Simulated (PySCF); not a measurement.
**C₄H₆ClNSi: NMR shifts, electronic excitations and K edges in gas and solvents**

Aim: compute the NMR shifts, electronic excitations and K edges of C₄H₆ClNSi (`C/C(=C\Cl)[SiH2]C#N`), and see what a dielectric continuum does where one was used.

Computed with PySCF 2.14.0, with density-fitted response routines of our own, on a single molecule, in the gas phase or a continuum. Atoms are numbered from 0 throughout.

## Step 1: Starting geometry

13 atoms, charge 0, multiplicity 1; geometry from: GFN2-xTB.

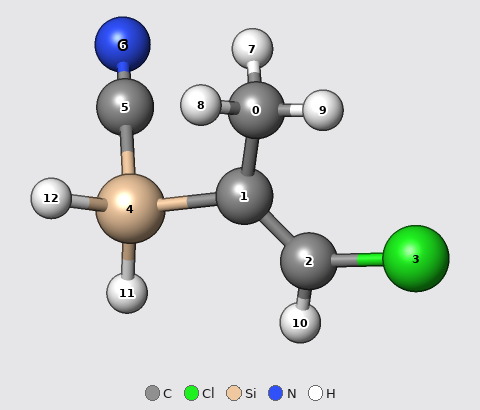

The starting geometry (carbon grey, chlorine green, silicon light orange, nitrogen blue, hydrogen white), atoms numbered.

## Step 2: Geometry optimisation at PBE0-D3(BJ)/def2-SVP

Job settings and geometry (Å):

```
{"job": {"xc": "PBE0", "basis": "def2-SVP", "d3": "d3bj", "grid": 1, "kind": "geom"}, "charge": 0, "multiplicity": 1}
C      0.962875     0.967048     0.717174
C      0.490381    -0.255650    -0.005231
C      1.284967    -1.019012    -0.744272
Cl     2.972896    -0.738712    -0.984126
Si    -1.339816    -0.691381     0.164459
C     -2.264945     0.764370    -0.560816
N     -2.819137     1.663579    -1.003848
H      0.435557     1.843468     0.341251
H      0.745965     0.883769     1.781510
H      2.031468     1.116476     0.586018
H      0.939353    -1.895490    -1.269429
H     -1.705574    -1.873121    -0.613481
H     -1.738380    -0.764856     1.573065
```

Output:

```text
step   0  E = -959.54455664  max force = 0.031572
step   1  E = -959.54685649  max force = 0.003577
step   2  E = -959.54698699  max force = 0.001222
step   3  E = -959.54701058  max force = 0.000734
step   4  E = -959.54701095  max force = 0.000427
optimisation converged
```

It took 82 s on 1 thread, shared host.

Step by step:

| step | energy from step 0 (eV) | largest force component (eV/Å) |
| --- | --- | --- |
| 0 | 0.0000 | 1.6235 |
| 1 | -0.0626 | 0.1839 |
| 2 | -0.0661 | 0.0628 |
| 3 | -0.0668 | 0.0377 |
| 4 | -0.0668 | 0.0220 |

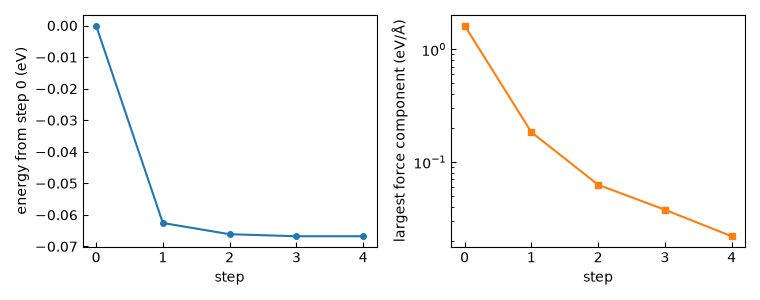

Energy and largest force along the relaxation.

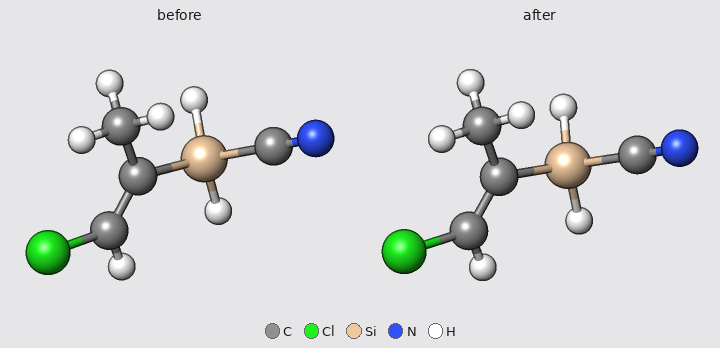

The geometry before (left) and after (right).

Close pairs (by a distance rule), those that changed most:

| bond | before (Å) | after (Å) | change (Å) |
| --- | --- | --- | --- |
| Si4–H11 | 1.461 | 1.488 | +0.026 |
| Si4–H12 | 1.466 | 1.490 | +0.024 |
| C1–Si4 | 1.889 | 1.866 | -0.023 |
| C2–H10 | 1.079 | 1.093 | +0.015 |
| C1–C2 | 1.327 | 1.341 | +0.014 |
| C5–N6 | 1.145 | 1.160 | +0.014 |
| C0–H8 | 1.089 | 1.102 | +0.013 |
| C0–H7 | 1.090 | 1.102 | +0.013 |

The end geometry stands in the next job.

| at the end point | value |
| --- | --- |
| point group (found at 0.08 Å tolerance) | C1 |
| rotational constants (GHz, main isotopes) | 3.912, 0.760, 0.732 |
| dipole moment (D) | 3.12 |

## Step 3: NMR shieldings: PBE0/pcSseg-1 in acetone

Job settings and geometry (Å):

```
{"job": {"kind": "nmr", "xc": "PBE0", "basis": "pcSseg-1", "solvent": "acetone", "pop": true}, "charge": 0, "multiplicity": 1}
C      0.935112     1.082895     0.761590
C      0.471462    -0.128777     0.012579
C      1.265606    -0.952702    -0.686864
Cl     2.974733    -0.765345    -0.840235
Si    -1.347121    -0.547997     0.024418
C     -2.263240     0.884749    -0.738089
N     -2.805238     1.795179    -1.209622
H      0.413884     1.985307     0.402372
H      0.708530     0.990749     1.836483
H      2.016638     1.236262     0.646925
H      0.896341    -1.825241    -1.232300
H     -1.634220    -1.757150    -0.793399
H     -1.888330    -0.686677     1.405443
```

Method: GIAO PBE0/pcSseg-1 NMR shielding, non-relativistic, IEF-PCM acetone.

Output:

```text
coarse grid: 12376 points
cycle   1  E = -959.7988626758  dE =  6.285e-01  |g| = 4.097e-01  |ddm| = 3.384e+00
cycle   2  E = -959.7359555986  dE =  6.291e-02  |g| = 6.752e-01  |ddm| = 7.850e-01
cycle   3  E = -959.8379318646  dE = -1.020e-01  |g| = 1.335e-01  |ddm| = 4.549e-01
cycle   4  E = -959.8414141726  dE = -3.482e-03  |g| = 4.400e-02  |ddm| = 1.023e-01
cycle   5  E = -959.8417750057  dE = -3.608e-04  |g| = 1.918e-02  |ddm| = 4.151e-02
cycle   6  E = -959.8418663987  dE = -9.139e-05  |g| = 2.807e-03  |ddm| = 1.729e-02
cycle   7  E = -959.8418681480  dE = -1.749e-06  |g| = 8.241e-04  |ddm| = 3.061e-03
final grid: 111728 points
cycle   8  E = -959.8817391838  dE = -2.406e-05  |g| = 6.554e-03  |ddm| = 2.138e-02
cycle   9  E = -959.8817358245  dE =  3.359e-06  |g| = 7.328e-03  |ddm| = 1.156e-02
cycle  10  E = -959.8817492115  dE = -1.339e-05  |g| = 1.492e-03  |ddm| = 6.551e-03
cycle  11  E = -959.8817496083  dE = -3.968e-07  |g| = 6.037e-04  |ddm| = 1.124e-03
cycle  12  E = -959.8817496842  dE = -7.592e-08  |g| = 9.748e-05  |ddm| = 4.038e-04
cycle  13  E = -959.8817496864  dE = -2.166e-09  |g| = 2.927e-05  |ddm| = 1.128e-04
cycle  14  E = -959.8817496866  dE = -1.955e-10  |g| = 9.200e-06  |ddm| = 3.178e-05
converged SCF energy = -959.8817496866

GIAO shielding tensors (ppm)
atom      isotropic    diamagn.    paramagn.     s11        s22        s33       span
  0 C      167.514     246.058     -78.544    148.164    172.062    182.317     34.153
  1 C       48.024     262.878    -214.854    -57.775     34.858    166.988    224.763
  2 C       40.744     252.100    -211.357    -61.890     74.304    109.817    171.707
  3 Cl     719.390    1146.645    -427.256    433.161    817.097    907.911    474.750
  4 Si     416.310     880.355    -464.045    369.634    417.239    462.057     92.423
  5 C       54.617     262.078    -207.461    -63.311    -60.897    288.058    351.369
  6 N      -85.532     339.054    -424.587   -282.811   -270.136    296.350    579.161
  7 H       29.188      29.586      -0.398     24.485     27.908     35.170     10.686
  8 H       29.332      28.411       0.921     25.153     26.857     35.986     10.833
  9 H       28.495      29.117      -0.622     22.904     29.929     32.651      9.748
 10 H       24.615      29.835      -5.220     18.998     26.285     28.562      9.564
 11 H       26.676      27.880      -1.204     23.351     25.590     31.086      7.736
 12 H       26.581      27.474      -0.893     23.753     24.663     31.328      7.575
```

Wall time 45 s (1 thread, shared host).

Shifts follow as δ = σ(reference) − σ, with reference shieldings (ppm) from runs at the same level and on the same kind of geometry: ¹H TMS 31.24, ¹³C TMS 185.4, ²⁹Si TMS 351.8, ¹⁵N NH3 268.4. The references are single molecules in the same continuum, so shifts against H2O, NH3, PH3, H3PO4 or CFCl3 are not on the usual liquid scales and can be off by tens of ppm. Atoms listed in one row are averaged.

| atoms | environment | σ (ppm) | δ (ppm) |
| --- | --- | --- | --- |
| C2 | alkene CH | 40.7 | 144.7 |
| C1 | fully substituted alkene carbon | 48.0 | 137.4 |
| C5 | nitrile carbon | 54.6 | 130.8 |
| C0 | allylic methyl carbon | 167.5 | 17.9 |
| H10 | hydrogen on an alkene CH | 24.61 | 6.63 |
| H11, H12 | hydrogen on a silicon bonded to 2 C | 26.63 | 4.61 |
| H7, H8, H9 | hydrogen on an allylic methyl carbon | 29.00 | 2.24 |
| Cl3 | chlorine bonded to C | 719 | – |
| Si4 | silicon bonded to 2 C, 2 H | 416.3 | -64.5 |
| N6 | nitrile nitrogen | -85.5 | 354.0 |

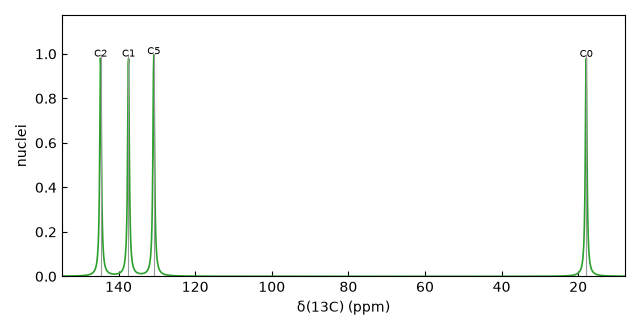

¹³C lines at the computed shifts, without couplings. Lines are broadened to a width of 0.51 ppm (Lorentzian).

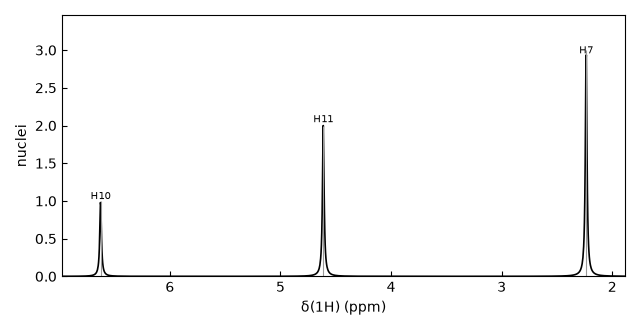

¹H lines at the computed shifts, without couplings. Lines are broadened to a width of 0.02 ppm (Lorentzian).

Charges from the same density, by scheme (e):

| atoms | Mulliken | IAO | Hirshfeld | ESP fit |
| --- | --- | --- | --- | --- |
| C0 | -0.19 | -0.42 | -0.12 | -0.48 |
| C1 | -0.53 | -0.27 | -0.09 | 0.17 |
| C2 | -0.06 | -0.16 | -0.02 | -0.32 |
| Cl3 | -0.11 | -0.03 | -0.03 | -0.05 |
| Si4 | 0.77 | 0.77 | 0.40 | 0.24 |
| C5 | -0.16 | -0.13 | -0.02 | 0.25 |
| N6 | -0.28 | -0.25 | -0.25 | -0.47 |

Hirshfeld charges:

C0 -0.12; C1 -0.09; C2 -0.02; Cl3 -0.03; Si4 0.40; C5 -0.02; N6 -0.25; H7 0.05; H8 0.06; H9 0.04; H10 0.07; H11 -0.04; H12 -0.05

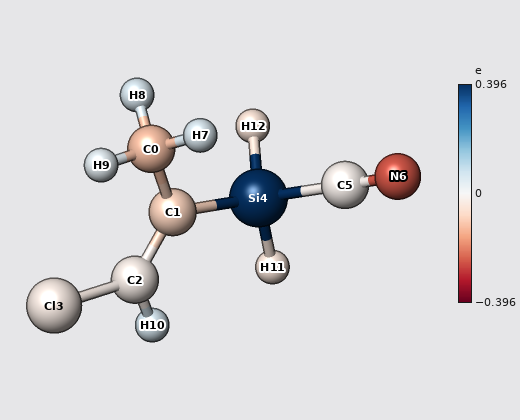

Hirshfeld charges, as colours on the atoms.

Mayer bond orders: C0–C1 1.06, C1–C2 1.84, C2–Cl3 1.03, C1–Si4 0.87, Si4–C5 0.80, C5–N6 2.94.

## Step 4: NMR shieldings: PBE0/pcSseg-1 in chloroform

Settings changed since step 3:

```diff
@@ -1,2 +1,2 @@
-{"job": {"kind": "nmr", "xc": "PBE0", "basis": "pcSseg-1", "solvent": "acetone", "pop": true}, "charge": 0, "multiplicity": 1}
+{"job": {"kind": "nmr", "xc": "PBE0", "basis": "pcSseg-1", "solvent": "chloroform", "pop": false}, "charge": 0, "multiplicity": 1}
 C      0.935112     1.082895     0.761590
```

Level: GIAO PBE0/pcSseg-1 NMR shielding, non-relativistic, IEF-PCM chloroform.

Output:

```text
coarse grid: 12376 points
cycle   1  E = -959.7952271300  dE =  6.321e-01  |g| = 4.147e-01  |ddm| = 3.384e+00
cycle   2  E = -959.7240832178  dE =  7.114e-02  |g| = 7.040e-01  |ddm| = 8.062e-01
cycle   3  E = -959.8355088153  dE = -1.114e-01  |g| = 1.375e-01  |ddm| = 4.743e-01
cycle   4  E = -959.8391901990  dE = -3.681e-03  |g| = 4.652e-02  |ddm| = 1.070e-01
cycle   5  E = -959.8395960997  dE = -4.059e-04  |g| = 2.009e-02  |ddm| = 4.452e-02
cycle   6  E = -959.8396972388  dE = -1.011e-04  |g| = 2.895e-03  |ddm| = 1.839e-02
cycle   7  E = -959.8396990931  dE = -1.854e-06  |g| = 8.410e-04  |ddm| = 3.217e-03
final grid: 111728 points
cycle   8  E = -959.8795755808  dE = -2.393e-05  |g| = 6.591e-03  |ddm| = 2.139e-02
cycle   9  E = -959.8795718378  dE =  3.743e-06  |g| = 7.453e-03  |ddm| = 1.180e-02
cycle  10  E = -959.8795857105  dE = -1.387e-05  |g| = 1.527e-03  |ddm| = 6.802e-03
cycle  11  E = -959.8795861247  dE = -4.142e-07  |g| = 6.288e-04  |ddm| = 1.163e-03
cycle  12  E = -959.8795862070  dE = -8.234e-08  |g| = 1.059e-04  |ddm| = 4.256e-04
cycle  13  E = -959.8795862096  dE = -2.586e-09  |g| = 3.043e-05  |ddm| = 1.225e-04
cycle  14  E = -959.8795862098  dE = -2.042e-10  |g| = 1.024e-05  |ddm| = 3.330e-05
converged SCF energy = -959.8795862098

GIAO shielding tensors (ppm)
atom      isotropic    diamagn.    paramagn.     s11        s22        s33       span
  0 C      167.497     246.012     -78.515    148.172    172.077    182.243     34.070
  1 C       48.233     262.921    -214.688    -57.488     35.161    167.026    224.515
  2 C       40.638     252.039    -211.402    -61.886     74.002    109.797    171.684
  3 Cl     714.835    1146.583    -431.748    426.341    813.705    904.459    478.118
  4 Si     416.464     880.351    -463.887    369.607    417.134    462.652     93.044
  5 C       56.089     262.246    -206.157    -61.301    -58.594    288.163    349.464
  6 N      -91.097     338.507    -429.604   -291.094   -277.835    295.639    586.733
  7 H       29.187      29.579      -0.391     24.494     27.902     35.166     10.672
  8 H       29.400      28.478       0.922     25.230     26.937     36.033     10.803
  9 H       28.468      29.094      -0.626     22.875     29.889     32.640      9.764
 10 H       24.676      29.945      -5.269     19.100     26.277     28.651      9.551
 11 H       26.737      27.970      -1.233     23.427     25.660     31.124      7.697
 12 H       26.620      27.542      -0.922     23.795     24.713     31.352      7.557
```

Run time: 42 s. Hardware: 1 thread, shared host.

Key values: δ C2 144.5, C1 136.9, C5 129.1, C0 17.7, H10 6.57, H11 4.57 ppm (means over like atoms).

## Step 5: Excited states and response: B3LYP/def2-SVPD

Settings changed since step 4:

```diff
@@ -1,2 +1,2 @@
-{"job": {"kind": "nmr", "xc": "PBE0", "basis": "pcSseg-1", "solvent": "chloroform", "pop": false}, "charge": 0, "multiplicity": 1}
+{"job": {"kind": "uv", "xc": "B3LYP", "basis": "def2-SVPD", "dynamic": true, "nstates": 6, "ntriplets": 0}, "charge": 0, "multiplicity": 1}
 C      0.935112     1.082895     0.761590
```

Method: TDDFT B3LYP/def2-SVPD, vertical, gas phase, core orbitals frozen in the response.

Output:

```text
coarse grid: 12376 points
cycle   1  E = -959.9412469179  dE =  5.743e-01  |g| = 4.495e-01  |ddm| = 5.384e+00
cycle   2  E = -959.7987019897  dE =  1.425e-01  |g| = 8.941e-01  |ddm| = 1.745e+00
cycle   3  E = -959.9883870410  dE = -1.897e-01  |g| = 1.878e-01  |ddm| = 1.052e+00
cycle   4  E = -959.9955911882  dE = -7.204e-03  |g| = 6.122e-02  |ddm| = 2.355e-01
cycle   5  E = -959.9963191948  dE = -7.280e-04  |g| = 2.822e-02  |ddm| = 1.217e-01
cycle   6  E = -959.9965341426  dE = -2.149e-04  |g| = 4.577e-03  |ddm| = 5.198e-02
cycle   7  E = -959.9965393896  dE = -5.247e-06  |g| = 1.016e-03  |ddm| = 1.606e-02
final grid: 111728 points
cycle   8  E = -960.1180455080  dE = -2.370e-05  |g| = 5.197e-03  |ddm| = 9.705e-02
cycle   9  E = -960.1180379730  dE =  7.535e-06  |g| = 7.307e-03  |ddm| = 2.428e-02
cycle  10  E = -960.1180526796  dE = -1.471e-05  |g| = 6.524e-04  |ddm| = 1.578e-02
cycle  11  E = -960.1180527887  dE = -1.091e-07  |g| = 1.662e-04  |ddm| = 1.579e-03
cycle  12  E = -960.1180527919  dE = -3.244e-09  |g| = 1.247e-04  |ddm| = 3.955e-04
cycle  13  E = -960.1180527952  dE = -3.245e-09  |g| = 3.701e-05  |ddm| = 1.717e-04
cycle  14  E = -960.1180527955  dE = -2.751e-10  |g| = 1.535e-05  |ddm| = 6.716e-05
converged SCF energy = -960.1180527955

Static polarisability (au): isotropic 94.655, principal 76.035 83.712 124.217

Singlet excitations
state   eV       nm        f      main configurations
  1   5.7866    214.3   0.05912   H->L+1 0.49, H->L 0.43
  2   6.0437    205.1   0.09021   H->L+1 0.40, H->L+2 0.38, H->L 0.20
  3   6.2621    198.0   0.22980   H->L+2 0.54, H->L 0.32, H->L+1 0.08
  4   6.5225    190.1   0.00061   H-1->L 0.94
  5   6.5966    188.0   0.00187   H->L+3 0.79, H->L+4 0.16
  6   6.8126    182.0   0.01051   H-2->L 0.84
```

Run time: 71 s. Hardware: 1 thread, shared host.

The orbitals next to the gap, with their largest atomic shares:

| orbital | eV | atoms |
| --- | --- | --- |
| HOMO−3 | -9.55 | N6 39 %, C5 32 %, Si4 12 % |
| HOMO−2 | -9.33 | N6 20 %, C1 20 %, C5 16 % |
| HOMO−1 | -9.06 | Cl3 78 %, C2 10 % |
| HOMO | -7.65 | Cl3 30 %, C1 28 %, C2 26 % |
| LUMO | -1.37 | C2 29 %, C1 22 %, Si4 10 % |
| LUMO+1 | -0.90 | C5 23 %, N6 23 %, Si4 23 % |
| LUMO+2 | -0.70 | N6 25 %, C5 24 %, Si4 23 % |

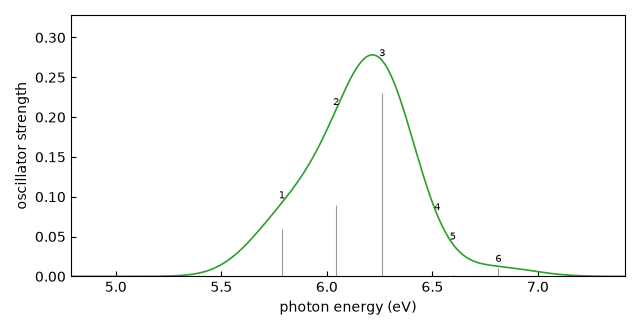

Absorption spectrum from the 6 singlet states computed; above the last one it falls off for lack of states. Lines are broadened to a width of 0.40 eV (Gaussian).

Ground-state properties from the same run:

| property | computed |
| --- | --- |
| dipole moment (D) | 3.23 |
| polarisability (Å³) | 14.03 |
| HOMO–LUMO gap (eV) | 6.27 |
| −ε(HOMO) (eV) | 7.65 |
| C6 with itself (au) | 3286 |

## Step 6: Excited states and response: B3LYP/def2-SVPD in acetone

Settings changed since step 5:

```diff
@@ -1,2 +1,2 @@
-{"job": {"kind": "uv", "xc": "B3LYP", "basis": "def2-SVPD", "dynamic": true, "nstates": 6, "ntriplets": 0}, "charge": 0, "multiplicity": 1}
+{"job": {"kind": "uv", "xc": "B3LYP", "basis": "def2-SVPD", "solvent": "acetone", "nstates": 6, "ntriplets": 0}, "charge": 0, "multiplicity": 1}
 C      0.935112     1.082895     0.761590
```

Level: TDDFT B3LYP/def2-SVPD, vertical, IEF-PCM acetone (non-equilibrium linear response), core orbitals frozen in the response.

Output:

```text
coarse grid: 12376 points
cycle   1  E = -959.9576443426  dE =  5.583e-01  |g| = 4.255e-01  |ddm| = 5.373e+00
cycle   2  E = -959.8706502745  dE =  8.699e-02  |g| = 7.433e-01  |ddm| = 1.644e+00
cycle   3  E = -959.9993171841  dE = -1.287e-01  |g| = 1.639e-01  |ddm| = 9.526e-01
cycle   4  E = -960.0048939513  dE = -5.577e-03  |g| = 4.891e-02  |ddm| = 2.007e-01
cycle   5  E = -960.0053606777  dE = -4.667e-04  |g| = 2.214e-02  |ddm| = 9.093e-02
cycle   6  E = -960.0054880305  dE = -1.274e-04  |g| = 3.994e-03  |ddm| = 4.280e-02
cycle   7  E = -960.0054919608  dE = -3.930e-06  |g| = 8.646e-04  |ddm| = 1.298e-02
final grid: 111728 points
cycle   8  E = -960.1269679456  dE = -2.452e-05  |g| = 4.855e-03  |ddm| = 9.646e-02
cycle   9  E = -960.1269633031  dE =  4.643e-06  |g| = 6.324e-03  |ddm| = 2.149e-02
cycle  10  E = -960.1269742552  dE = -1.095e-05  |g| = 4.644e-04  |ddm| = 1.285e-02
cycle  11  E = -960.1269743089  dE = -5.370e-08  |g| = 1.380e-04  |ddm| = 1.287e-03
cycle  12  E = -960.1269743122  dE = -3.286e-09  |g| = 7.881e-05  |ddm| = 2.761e-04
cycle  13  E = -960.1269743135  dE = -1.350e-09  |g| = 3.075e-05  |ddm| = 1.454e-04
cycle  14  E = -960.1269743137  dE = -2.053e-10  |g| = 7.405e-06  |ddm| = 4.372e-05
converged SCF energy = -960.1269743137

Static polarisability (au): isotropic 126.345, principal 103.587 112.716 162.731

Singlet excitations
state   eV       nm        f      main configurations
  1   5.5633    222.9   0.07234   H->L 0.69, H->L+1 0.18, H->L+2 0.12
  2   5.7917    214.1   0.04834   H->L+1 0.77, H->L+2 0.14, H->L 0.08
  3   6.2240    199.2   0.37085   H->L+2 0.70, H->L 0.20
  4   6.5598    189.0   0.00138   H->L+3 0.87, H->L+4 0.09
  5   6.6159    187.4   0.00046   H-1->L 0.85, H-1->L+2 0.11
  6   6.8237    181.7   0.02229   H-2->L 0.81
```

Run time: 56 s. Hardware: 1 thread, shared host.

Key values: HOMO -7.35 eV, LUMO -1.15 eV; lowest singlet 5.56 eV.

## Step 7: TDDFT and polarisability: B3LYP/def2-SVPD in chloroform

Settings changed since step 6:

```diff
@@ -1,2 +1,2 @@
-{"job": {"kind": "uv", "xc": "B3LYP", "basis": "def2-SVPD", "solvent": "acetone", "nstates": 6, "ntriplets": 0}, "charge": 0, "multiplicity": 1}
+{"job": {"kind": "uv", "xc": "B3LYP", "basis": "def2-SVPD", "solvent": "chloroform", "nstates": 6, "ntriplets": 0}, "charge": 0, "multiplicity": 1}
 C      0.935112     1.082895     0.761590
```

With the program's defaults for keys left out, this is: TDDFT B3LYP/def2-SVPD, vertical, IEF-PCM chloroform (non-equilibrium linear response), core orbitals frozen in the response.

Output:

```text
coarse grid: 12376 points
cycle   1  E = -959.9540183650  dE =  5.619e-01  |g| = 4.302e-01  |ddm| = 5.376e+00
cycle   2  E = -959.8570235442  dE =  9.699e-02  |g| = 7.734e-01  |ddm| = 1.658e+00
cycle   3  E = -959.9967391864  dE = -1.397e-01  |g| = 1.686e-01  |ddm| = 9.707e-01
cycle   4  E = -960.0026237671  dE = -5.885e-03  |g| = 5.162e-02  |ddm| = 2.071e-01
cycle   5  E = -960.0031441708  dE = -5.204e-04  |g| = 2.328e-02  |ddm| = 9.697e-02
cycle   6  E = -960.0032861638  dE = -1.420e-04  |g| = 4.130e-03  |ddm| = 4.446e-02
cycle   7  E = -960.0032903656  dE = -4.202e-06  |g| = 8.999e-04  |ddm| = 1.363e-02
final grid: 111728 points
cycle   8  E = -960.1247742104  dE = -2.434e-05  |g| = 4.939e-03  |ddm| = 9.665e-02
cycle   9  E = -960.1247689472  dE =  5.263e-06  |g| = 6.551e-03  |ddm| = 2.207e-02
cycle  10  E = -960.1247807312  dE = -1.178e-05  |g| = 5.223e-04  |ddm| = 1.350e-02
cycle  11  E = -960.1247807968  dE = -6.559e-08  |g| = 1.760e-04  |ddm| = 1.357e-03
cycle  12  E = -960.1247808005  dE = -3.669e-09  |g| = 1.270e-04  |ddm| = 3.363e-04
cycle  13  E = -960.1247808041  dE = -3.636e-09  |g| = 2.858e-05  |ddm| = 1.639e-04
cycle  14  E = -960.1247808043  dE = -1.698e-10  |g| = 8.402e-06  |ddm| = 5.793e-05
converged SCF energy = -960.1247808043

Static polarisability (au): isotropic 117.200, principal 94.774 104.137 152.690

Singlet excitations
state   eV       nm        f      main configurations
  1   5.6076    221.1   0.08587   H->L 0.65, H->L+1 0.22, H->L+2 0.12
  2   5.8445    212.1   0.06480   H->L+1 0.72, H->L+2 0.17, H->L 0.10
  3   6.1976    200.1   0.35791   H->L+2 0.68, H->L 0.21
  4   6.5662    188.8   0.00156   H->L+3 0.82, H->L+4 0.13
  5   6.5916    188.1   0.00041   H-1->L 0.86
  6   6.8256    181.6   0.02055   H-2->L 0.82
```

It took 55 s on 1 thread, shared host.

In short: HOMO -7.40 eV, LUMO -1.18 eV; lowest singlet 5.61 eV.

(Continued in part 2 of 2.)
